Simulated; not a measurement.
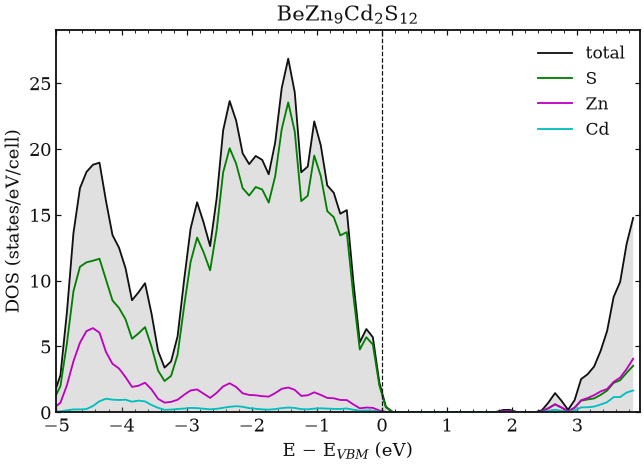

Density of states. Energies are counted from the top of the valence band. The partial curves are projected on Löwdin-orthogonalised atomic shells; they sum to less than the total at higher energies, where shells without a projector contribute.

System: BeZn₉Cd₂S₁₂, space group P1, 24 atoms in the cell.

```cif
data_structure
_symmetry_space_group_name_H-M 'Cm'
_symmetry_Int_Tables_number 8
_cell_length_a 13.3931
_cell_length_b 7.7393
_cell_length_c 9.4790
_cell_angle_alpha 90.000
_cell_angle_beta 90.094
_cell_angle_gamma 90.000
_cell_volume 982.53
loop_
_atom_site_label
_atom_site_type_symbol
_atom_site_symmetry_multiplicity
_atom_site_Wyckoff_symbol
_atom_site_fract_x
_atom_site_fract_y
_atom_site_fract_z
_atom_site_occupancy
Be1 Be 2 a 0.83387 0.50000 0.66914 1
S1 S 2 a 0.66871 0.50000 0.08236 1
S2 S 4 b 0.41464 0.75172 0.09133 1
S3 S 4 b 0.58490 0.75137 0.39940 1
S4 S 2 a 0.83357 0.50000 0.43887 1
S5 S 4 b 0.76380 0.73346 0.74667 1
S6 S 2 a 0.97996 0.50000 0.75475 1
S7 S 2 a 0.66710 0.00000 0.06856 1
S8 S 2 a 0.83221 0.00000 0.41745 1
S9 S 2 a 0.99163 0.00000 0.76730 1
Zn1 Zn 2 a 0.99848 0.00000 0.01424 1
Zn2 Zn 4 b 0.75252 0.25340 0.99529 1
Zn3 Zn 4 b 0.41416 0.75326 0.33971 1
Zn4 Zn 2 a 0.67163 0.50000 0.33150 1
Zn5 Zn 2 a 0.99556 0.50000 0.00294 1
Zn6 Zn 2 a 0.66900 0.00000 0.31899 1
Zn7 Zn 2 a 0.83356 0.00000 0.66712 1
Cd1 Cd 4 b 0.58479 0.75171 0.66578 1
```

Computed with an electronic-structure code: DFT PBE, scalar-relativistic, plane waves, PAW, no spin polarisation, 4×4×3 k mesh, 420 eV cutoff.

**Metal or insulator, going by the density of states?**

There is a gap; over the k points computed it is 1.92 eV.

**What is the character of the states on either side of the gap?**

By projected weight, the top eV of the valence band is S almost alone; the bottom eV of the conduction band is Zn (45 %), S (40 %) and Cd (15 %).

The structure was built from a prototype or by substitution, so it need not be a known phase.

The PBE single point behind this (24 atoms in its input) took 94 s (wall time) on 4 threads of Arm Neoverse V1, with a peak memory of 2.3 GiB. Command: `dft run input.yaml --threads 4 --pin off --max-ram 9216MiB --backend cpu --events-out ev --progress --plain --runs-dir out`. The host was shared, and the program was a development build.
